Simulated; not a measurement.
**CH7AlO: nudged elastic band**

- system: CH7AlO
- method: RKS PBE0-D4/6-31G*

It belongs to a series of runs on one base structure; here: band between the two ends.

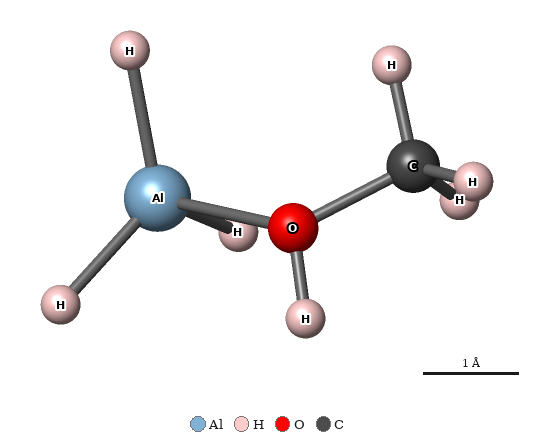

Fig. 1: The structure as given in the input (ball-and-stick view, seen at a tilt). Sticks mark near contacts. Bond lengths as drawn: Al–H 1.60 to 1.61 Å, Al–O 2.01 Å, C–H 1.09 Å, C–O 1.44 Å and H–O 0.97 Å.

## The input
```yaml
crystal:
  periodic: [false, false, false]
  atoms:
    - { symbol: Al, position_ang: [0.065588, -0.079279, 0.019585] }
    - { symbol: H, position_ang: [0.051978, 0.848125, 1.330887] }
    - { symbol: H, position_ang: [1.441644, -0.380412, -0.7466] }
    - { symbol: H, position_ang: [-1.277473, -0.098771, -0.872373] }
    - { symbol: O, position_ang: [-0.174961, -1.831764, 0.973899] }
    - { symbol: C, position_ang: [-0.442078, -2.991845, 0.170727] }
    - { symbol: H, position_ang: [0.369163, -3.04409, -0.556097] }
    - { symbol: H, position_ang: [-0.431022, -3.883513, 0.80238] }
    - { symbol: H, position_ang: [-1.397976, -2.890547, -0.351639] }
    - { symbol: H, position_ang: [-0.839164, -1.746006, 1.67373] }
basis:
  gaussian: { orbitals: "6-31G*" }
hamiltonian:
  xc: pbe0
  dispersion: d4
neb:
  order_check: false
  images: 7
  f_tol: 0.05
  max_iterations: 60
  final_atoms:
    - { symbol: Al, position_ang: [0.24248622, -0.46158259, -0.71423671] }
    - { symbol: H, position_ang: [-0.68890024, -0.17304047, 2.54699733] }
    - { symbol: H, position_ang: [1.50655612, 0.49134715, -0.6801966] }
    - { symbol: H, position_ang: [-1.18066689, -0.09069352, -1.32598917] }
    - { symbol: O, position_ang: [0.45560623, -2.01570376, -0.03903157] }
    - { symbol: C, position_ang: [-0.46900417, -3.06036904, 0.09242794] }
    - { symbol: H, position_ang: [-0.07765201, -3.96839121, -0.38372408] }
    - { symbol: H, position_ang: [-0.63715979, -3.28349121, 1.15444751] }
    - { symbol: H, position_ang: [-1.44358977, -2.82930705, -0.36440538] }
    - { symbol: H, position_ang: [-0.3419767, -0.7068703, 2.15820971] }
  initial_path:
    images:
      - { positions_ang: [[0.065588, -0.079279, 0.019585], [0.051978, 0.848125, 1.330887], [1.441644, -0.380412, -0.7466], [-1.277473, -0.098771, -0.872373], [-0.174961, -1.831764, 0.973899], [-0.442078, -2.991845, 0.170727], [0.369163, -3.04409, -0.556097], [-0.431022, -3.883513, 0.80238], [-1.397976, -2.890547, -0.351639], [-0.839164, -1.746006, 1.67373]] }
      - { positions_ang: [[0.01146274, -0.05930706, -0.00880451], [0.00374293, 0.66376756, 1.45137171], [1.37879387, -0.26538938, -0.7816616], [-1.33315397, -0.11617188, -0.86890103], [-0.10098115, -1.85232046, 0.89846077], [-0.43886259, -3.01869703, 0.15716926], [0.36084561, -3.2589143, -0.38522876], [-0.65012243, -3.76683247, 0.78092974], [-1.2351911, -2.89429277, -0.49604613], [-0.63083492, -1.52994421, 1.69720954]] }
      - { positions_ang: [[-0.04266251, -0.03933512, -0.03719401], [-0.04449213, 0.47941011, 1.57185643], [1.31594375, -0.15036675, -0.81672319], [-1.38883493, -0.13357276, -0.86542907], [-0.0270013, -1.87287693, 0.82302254], [-0.43564718, -3.04554906, 0.14361151], [0.35252821, -3.47373861, -0.21436052], [-0.86922286, -3.65015194, 0.75947947], [-1.0724062, -2.89803854, -0.64045325], [-0.42250584, -1.31388242, 1.72068909]] }
      - { positions_ang: [[-0.09678777, -0.01936318, -0.06558352], [-0.0927272, 0.29505267, 1.69234114], [1.25309362, -0.03534413, -0.85178479], [-1.4445159, -0.15097364, -0.8619571], [0.04697855, -1.89343339, 0.74758431], [-0.43243178, -3.07240108, 0.13005377], [0.34421082, -3.68856291, -0.04349228], [-1.08832329, -3.53347141, 0.73802921], [-0.9096213, -2.9017843, -0.78486038], [-0.21417676, -1.09782062, 1.74416863]] }
      - { positions_ang: [[-0.15091302, 0.00060876, -0.09397302], [-0.14096226, 0.11069522, 1.81282585], [1.19024349, 0.0796785, -0.88684639], [-1.50019687, -0.16837452, -0.85848513], [0.1209584, -1.91398985, 0.67214608], [-0.42921637, -3.09925311, 0.11649603], [0.33589342, -3.90338722, 0.12737596], [-1.30742372, -3.41679088, 0.71657895], [-0.7468364, -2.90553007, -0.9292675], [-0.00584768, -0.88175883, 1.76764818]] }
      - { positions_ang: [[-0.05256321, -0.11493908, -0.24903894], [-0.27794676, 0.0397613, 1.99636872], [1.26932165, 0.18259566, -0.83518394], [-1.42031437, -0.14895427, -0.97536114], [0.20462036, -1.93941833, 0.49435167], [-0.43916332, -3.08953209, 0.11047901], [0.23250706, -3.91963822, -0.00039905], [-1.13985773, -3.38346596, 0.82604609], [-0.92102474, -2.88647432, -0.78805197], [-0.08987993, -0.8380367, 1.86528856]] }
      - { positions_ang: [[0.0457866, -0.23048691, -0.40410487], [-0.41493125, -0.03117262, 2.17991159], [1.3483998, 0.28551282, -0.78352149], [-1.34043188, -0.12953402, -1.09223715], [0.28828232, -1.96484681, 0.31655726], [-0.44911027, -3.07981107, 0.10446199], [0.12912071, -3.93588921, -0.12817406], [-0.97229175, -3.35014104, 0.93551323], [-1.09521308, -2.86741856, -0.64683644], [-0.17391219, -0.79431457, 1.96292894]] }
      - { positions_ang: [[0.14413641, -0.34603475, -0.55917079], [-0.55191574, -0.10210655, 2.36345446], [1.42747796, 0.38842999, -0.73185905], [-1.26054939, -0.11011377, -1.20911316], [0.37194427, -1.99027528, 0.13876284], [-0.45905722, -3.07009006, 0.09844496], [0.02573435, -3.95214021, -0.25594907], [-0.80472577, -3.31681613, 1.04498037], [-1.26940142, -2.8483628, -0.50562091], [-0.25794444, -0.75059243, 2.06056932]] }
      - { positions_ang: [[0.24248622, -0.46158259, -0.71423671], [-0.68890024, -0.17304047, 2.54699733], [1.50655612, 0.49134715, -0.6801966], [-1.18066689, -0.09069352, -1.32598917], [0.45560623, -2.01570376, -0.03903157], [-0.46900417, -3.06036904, 0.09242794], [-0.07765201, -3.96839121, -0.38372408], [-0.63715979, -3.28349121, 1.15444751], [-1.44358977, -2.82930705, -0.36440538], [-0.3419767, -0.7068703, 2.15820971]] }
```

Launched with:
```bash
dft run input.yaml --threads 1 --pin off --max-ram 2048MiB --backend cpu --events-out ev --progress --plain --runs-dir out
```

## The program's output
```
Engine: dft, x86_64-unknown-linux-gnu
Functional definition: PBE0
  parameter a = 0.25
  parameter kappa = 0.804
  parameter beta = 0.06672455060314922
  exchange = (1 - a)*pbe_x(kappa = kappa, mu = beta*pi^2/3) + a*exact_x
  correlation = pbe_c(beta = beta)
716 factors; integrals over basis functions are off by at most 4.8e-4 eV
mean field evaluation 1: about -9784.9180 eV, gradient 3.4e1 eV
mean field evaluation 2: about -9784.3867 eV, gradient 4.0e1 eV
mean field evaluation 4: about -9787.2336 eV, gradient 1.6e0 eV
mean field evaluation 8: about -9787.2500 eV, gradient 2.3e-2 eV
mean field -9787.24998858 eV, -359.6748030441 hartree, gradient 1.1e-5 eV, S^2 0.000000; 0 other end points of the search recorded, 0 dependent functions left out
the calculation of the forces begins
reference -9787.25002161 eV, -359.6748042577 hartree; 17, 17 occupied and 46, 46 virtual orbitals, 716 factors
716 factors; integrals over basis functions are off by at most 7.9e-4 eV
mean field evaluation 16: about -9769.2962 eV, gradient 9.4e1 eV
mean field -9787.38104405 eV, -359.6796192438 hartree, gradient 1.6e-5 eV, S^2 0.000000; 0 other end points of the search recorded, 0 dependent functions left out
[... from here on the field's lines of each further geometry are left out, up to the last ...]
NEB iter   1: max|band force component| = 5.460e0 eV/Å  barrier→ = 2.1126 eV  barrier← = 2.2388 eV  Δτ_max = 0.2000 Å  (209 SCF iters)
NEB iter   2: max|band force component| = 2.994e0 eV/Å  barrier→ = 1.0310 eV  barrier← = 1.1573 eV  Δτ_max = 0.2000 Å  (184 SCF iters)
NEB iter   3: max|band force component| = 2.576e0 eV/Å  barrier→ = 0.7467 eV  barrier← = 0.8729 eV  Δτ_max = 0.1206 Å  (181 SCF iters)
NEB iter   4: max|band force component| = 6.794e-1 eV/Å  barrier→ = 0.7303 eV  barrier← = 0.8565 eV  Δτ_max = 0.1798 Å  (160 SCF iters)
NEB iter   5: max|band force component| = 1.078e0 eV/Å  barrier→ = 0.7058 eV  barrier← = 0.8321 eV  CI = image 4  Δτ_max = 0.1996 Å  (163 SCF iters)
NEB iter   6: max|band force component| = 5.632e-1 eV/Å  barrier→ = 0.8329 eV  barrier← = 0.9592 eV  CI = image 4  Δτ_max = 0.1998 Å  (169 SCF iters)
NEB iter   7: max|band force component| = 3.465e-1 eV/Å  barrier→ = 0.8120 eV  barrier← = 0.9382 eV  CI = image 4  Δτ_max = 0.1747 Å  (166 SCF iters)
NEB iter   8: max|band force component| = 3.135e-1 eV/Å  barrier→ = 0.8085 eV  barrier← = 0.9348 eV  CI = image 4  Δτ_max = 0.1615 Å  (157 SCF iters)
NEB iter   9: max|band force component| = 3.155e-1 eV/Å  barrier→ = 0.7951 eV  barrier← = 0.9214 eV  CI = image 4  Δτ_max = 0.0809 Å  (155 SCF iters)
NEB iter  10: max|band force component| = 2.242e-1 eV/Å  barrier→ = 0.7907 eV  barrier← = 0.9170 eV  CI = image 4  Δτ_max = 0.0682 Å  (155 SCF iters)
NEB iter  11: max|band force component| = 1.236e-1 eV/Å  barrier→ = 0.7855 eV  barrier← = 0.9118 eV  CI = image 4  Δτ_max = 0.0577 Å  (158 SCF iters)
NEB iter  12: max|band force component| = 1.330e-1 eV/Å  barrier→ = 0.7831 eV  barrier← = 0.9094 eV  CI = image 4  Δτ_max = 0.0289 Å  (153 SCF iters)
NEB iter  13: max|band force component| = 9.417e-2 eV/Å  barrier→ = 0.7818 eV  barrier← = 0.9080 eV  CI = image 4  Δτ_max = 0.0289 Å  (152 SCF iters)
NEB iter  14: max|band force component| = 4.520e-2 eV/Å  barrier→ = 0.7807 eV  barrier← = 0.9070 eV  CI = image 4  Δτ_max = 0.0402 Å  (147 SCF iters)
the calculation of the forces begins
reference -9787.38163716 eV, -359.6796410402 hartree; 17, 17 occupied and 46, 46 virtual orbitals, 716 factors
716 factors; integrals over basis functions are off by at most 4.6e-4 eV
mean field -9786.46773727 eV, -359.6460558386 hartree, gradient 6.1e-5 eV, S^2 0.000000; 1 other end points of the search recorded, 0 dependent functions left out
the calculation of the forces begins
reference -9786.46776852 eV, -359.6460569868 hartree; 17, 17 occupied and 46, 46 virtual orbitals, 716 factors
NEB iter  15: max|band force component| = 4.563e-2 eV/Å  barrier→ = 0.7798 eV  barrier← = 0.9061 eV  CI = image 4  Δτ_max = 0.0000 Å  (189 SCF iters)
```

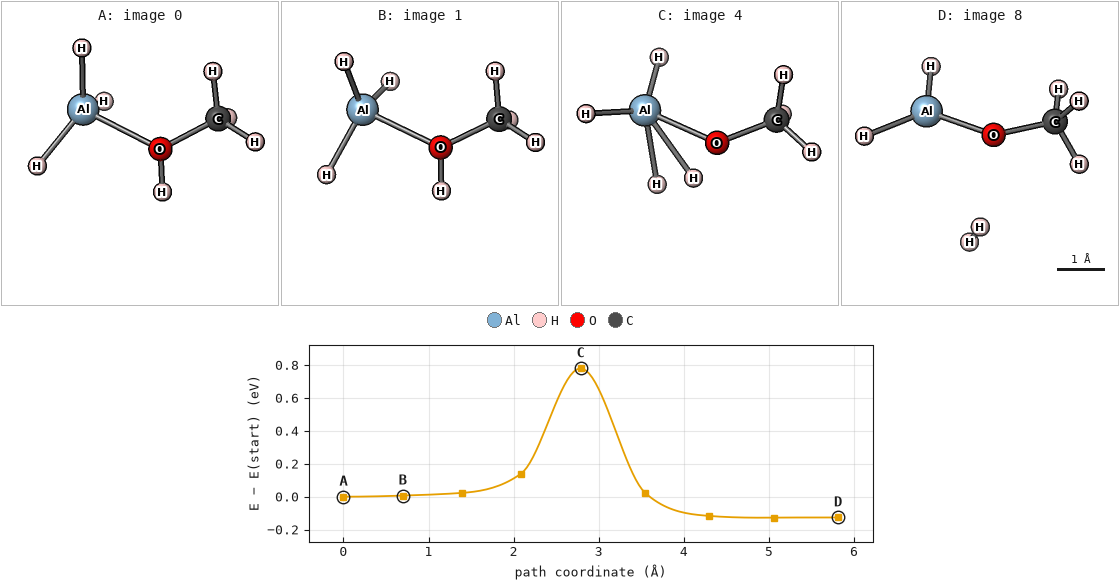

Fig. 2: Images of the last band (counted from 0; ball-and-stick, seen on its broad side) above the energy along the path; the line is a cubic interpolation that uses the forces. The highest image is number 4, 0.780 eV above the start and 0.906 eV above the end (the climbing image); the end lies 0.126 eV below the start. The path is 5.81 Å long. The band converged in 15 iterations.

```
Total energy: -9786.58787813 eV, -359.6504709336 hartree
Atom 0 at     0.147479    -0.270723    -0.206320 Å, force     0.001227     0.001344    -0.001563 eV/Å
Atom 1 at    -0.630773    -0.074010     1.402254 Å, force    -0.003605    -0.001305     0.001995 eV/Å
Atom 2 at     1.497540     0.558863    -0.251448 Å, force    -0.001743    -0.000425    -0.001311 eV/Å
Atom 3 at    -0.978947    -0.275535    -1.329952 Å, force     0.002165    -0.001517    -0.000414 eV/Å
Atom 4 at     0.290390    -1.926394     0.652863 Å, force     0.015499     0.004023     0.010313 eV/Å
Atom 5 at    -0.507036    -3.037593     0.281406 Å, force    -0.013658    -0.016272    -0.005847 eV/Å
Atom 6 at    -0.145452    -3.447636    -0.667675 Å, force    -0.002961     0.002462    -0.001194 eV/Å
Atom 7 at    -0.428283    -3.810367     1.052171 Å, force     0.001677     0.003869    -0.004609 eV/Å
Atom 8 at    -1.563000    -2.759191     0.159609 Å, force     0.002304    -0.001293     0.002260 eV/Å
Atom 9 at    -0.316219    -1.055516     1.351590 Å, force    -0.000905     0.009114     0.000369 eV/Å
Dipole moment:    -0.201111    -0.355258     0.001578 e Å
this run last wrote the band of iteration 15 to [file]; this run last wrote the band within `neb.f_tol` of iteration 14 to [file]
```

## The last band as extended XYZ (Å, eV, eV/Å)
```
10
Properties=species:S:1:pos:R:3:forces:R:3 image=0 energy=-9787.36765
Al    0.0656   -0.0793    0.0196    0.0049   0.0127  -0.0078
H     0.0520    0.8481    1.3309   -0.0011  -0.0045   0.0010
H     1.4416   -0.3804   -0.7466   -0.0011  -0.0050   0.0035
H    -1.2775   -0.0988   -0.8724   -0.0016  -0.0036   0.0026
O    -0.1750   -1.8318    0.9739   -0.0093   0.0019   0.0044
C    -0.4421   -2.9918    0.1707    0.0000  -0.0066  -0.0121
H     0.3692   -3.0441   -0.5561   -0.0060   0.0029   0.0086
H    -0.4310   -3.8835    0.8024    0.0005   0.0039  -0.0022
H    -1.3980   -2.8905   -0.3516    0.0070   0.0012   0.0073
H    -0.8392   -1.7460    1.6737    0.0066  -0.0028  -0.0052
10
Properties=species:S:1:pos:R:3:forces:R:3 image=1 energy=-9787.36095
Al    0.0940   -0.0757   -0.0175   -0.0006  -0.0007   0.0013
H    -0.2065    0.7843    1.3096    0.0059   0.0035   0.0007
H     1.5840   -0.1318   -0.6022   -0.0013  -0.0066  -0.0044
H    -1.1150   -0.2506   -1.0675   -0.0045   0.0023   0.0038
O    -0.0595   -1.8523    0.9189   -0.0016   0.0026   0.0028
C    -0.5173   -2.9995    0.1882    0.0012  -0.0025  -0.0014
H     0.1428   -3.0923   -0.6741    0.0051   0.0022   0.0012
H    -0.4300   -3.8898    0.8160    0.0021   0.0002  -0.0006
H    -1.5462   -2.8570   -0.1532    0.0019  -0.0020  -0.0045
H    -0.5806   -1.7333    1.7262   -0.0081   0.0010   0.0011
10
Properties=species:S:1:pos:R:3:forces:R:3 image=2 energy=-9787.34455
Al    0.0830   -0.0706   -0.0695   -0.0021   0.0015   0.0018
H    -0.4863    0.6600    1.2520    0.0051   0.0245  -0.0049
H     1.6160    0.1690   -0.4621    0.0007  -0.0151  -0.0080
H    -0.9637   -0.3834   -1.2499   -0.0032  -0.0081   0.0059
O     0.0848   -1.8799    0.8329   -0.0092   0.0013   0.0113
C    -0.5627   -3.0094    0.2282    0.0004   0.0017  -0.0032
H    -0.0500   -3.1898   -0.7159    0.0064   0.0142  -0.0031
H    -0.4526   -3.8795    0.8803    0.0042  -0.0046  -0.0115
H    -1.6176   -2.7955    0.0352    0.0021  -0.0071  -0.0041
H    -0.2854   -1.7189    1.7133   -0.0044  -0.0085   0.0157
10
Properties=species:S:1:pos:R:3:forces:R:3 image=3 energy=-9787.22678
Al    0.0568   -0.0773   -0.1240   -0.0596   0.1219   0.0543
H    -0.6354    0.2846    1.3103   -0.0268   0.2238  -0.0670
H     1.5390    0.4710   -0.3466    0.0101  -0.0403  -0.0583
H    -0.9478   -0.3047   -1.3507    0.0239  -0.0510  -0.0250
O     0.2288   -1.9115    0.6985   -0.0209   0.0518   0.0529
C    -0.5412   -3.0437    0.2740   -0.0356  -0.0364  -0.0115
H    -0.1034   -3.3994   -0.6585    0.0299   0.0524   0.0004
H    -0.4704   -3.8259    1.0341   -0.0072  -0.0137  -0.0222
H    -1.5857   -2.7653    0.1054   -0.0042  -0.0033  -0.0178
H    -0.1752   -1.5259    1.5022    0.0902  -0.3052   0.0943
10
Properties=species:S:1:pos:R:3:forces:R:3 image=4 energy=-9786.58785
Al    0.1475   -0.2707   -0.2063    0.0012   0.0013  -0.0016
H    -0.6308   -0.0740    1.4023   -0.0036  -0.0013   0.0020
H     1.4975    0.5589   -0.2514   -0.0017  -0.0004  -0.0013
H    -0.9789   -0.2755   -1.3300    0.0022  -0.0015  -0.0004
O     0.2904   -1.9264    0.6529    0.0155   0.0040   0.0103
C    -0.5070   -3.0376    0.2814   -0.0137  -0.0163  -0.0058
H    -0.1455   -3.4476   -0.6677   -0.0030   0.0025  -0.0012
H    -0.4283   -3.8104    1.0522    0.0017   0.0039  -0.0046
H    -1.5630   -2.7592    0.1596    0.0023  -0.0013   0.0023
H    -0.3162   -1.0555    1.3516   -0.0009   0.0091   0.0004
10
Properties=species:S:1:pos:R:3:forces:R:3 image=5 energy=-9787.34497
Al    0.2579   -0.4688   -0.3551    0.0902  -0.1573  -0.0859
H    -0.7077    0.0233    1.6168   -0.0911   0.0783   0.1329
H     1.4740    0.5370   -0.2206   -0.0138  -0.0078   0.0452
H    -1.0443   -0.1960   -1.2302   -0.0084   0.0229   0.0356
O     0.4550   -2.0400    0.3381    0.1245  -0.0330  -0.2117
C    -0.4652   -3.0882    0.2009   -0.0015  -0.0755  -0.0471
H    -0.2561   -3.6604   -0.7108   -0.0649  -0.1233  -0.0259
H    -0.3834   -3.7720    1.0558    0.0288   0.0254  -0.0070
H    -1.5122   -2.7439    0.1477    0.0501   0.0166  -0.0033
H    -0.4524   -0.6890    1.6018   -0.1138   0.2537   0.1673
10
Properties=species:S:1:pos:R:3:forces:R:3 image=6 energy=-9787.48464
Al    0.2615   -0.5117   -0.4773    0.0049  -0.0010   0.0228
H    -0.7578    0.2116    1.9057   -0.0110   0.0250   0.0200
H     1.5092    0.4558   -0.3525    0.0022  -0.0025  -0.0114
H    -1.1525   -0.1103   -1.0890   -0.0038   0.0040  -0.0040
O     0.4963   -2.1187    0.0565    0.0165   0.0126  -0.0403
C    -0.4385   -3.1609    0.0971   -0.0232  -0.0367   0.0066
H    -0.2265   -3.8994   -0.6874    0.0057  -0.0085   0.0085
H    -0.3782   -3.6748    1.0654   -0.0087   0.0049  -0.0050
H    -1.4752   -2.8140   -0.0383    0.0165  -0.0042  -0.0128
H    -0.4727   -0.4756    1.9643    0.0009   0.0066   0.0156
10
Properties=species:S:1:pos:R:3:forces:R:3 image=7 energy=-9787.49479
Al    0.1967   -0.5018   -0.5432   -0.0004   0.0015   0.0066
H    -0.6022    0.2198    2.2310   -0.0001   0.0009  -0.0034
H     1.4495    0.4650   -0.4800    0.0005   0.0001   0.0006
H    -1.2528   -0.0984   -1.0665    0.0005  -0.0005  -0.0010
O     0.4592   -2.1121   -0.0401   -0.0029  -0.0053  -0.0025
C    -0.4556   -3.1719    0.0238    0.0037   0.0089  -0.0005
H    -0.0577   -4.0418   -0.5135   -0.0009  -0.0026  -0.0036
H    -0.6189   -3.4689    1.0683    0.0014  -0.0039   0.0027
H    -1.4338   -2.9200   -0.4140   -0.0007   0.0006   0.0033
H    -0.3186   -0.4679    2.1787   -0.0012   0.0003  -0.0022
10
Properties=species:S:1:pos:R:3:forces:R:3 image=8 energy=-9787.49393
Al    0.2425   -0.4616   -0.7142   -0.0073  -0.0166   0.0138
H    -0.6889   -0.1730    2.5470    0.0148  -0.0249  -0.0163
H     1.5066    0.4913   -0.6802    0.0046   0.0026  -0.0038
H    -1.1807   -0.0907   -1.3260    0.0012  -0.0021  -0.0042
O     0.4556   -2.0157   -0.0390    0.0100   0.0188  -0.0056
C    -0.4690   -3.0604    0.0924   -0.0114  -0.0099  -0.0055
H    -0.0777   -3.9684   -0.3837   -0.0022   0.0043   0.0041
H    -0.6372   -3.2835    1.1544    0.0015   0.0043  -0.0050
H    -1.4436   -2.8293   -0.3644    0.0039   0.0004   0.0032
H    -0.3420   -0.7069    2.1582   -0.0150   0.0231   0.0194
```

## Results in brief

- outcome: converged
- highest image above the start: 0.780 eV
- highest image above the end: 0.906 eV
- hardware: 1 thread of Intel Xeon @ 2.90GHz (Ice Lake), 192 GiB of memory available, shared host
- wall time: 3.9 min
- peak memory: 0.14 GiB

## Notes

Whether the highest image is a saddle point, and of what order, was not checked.
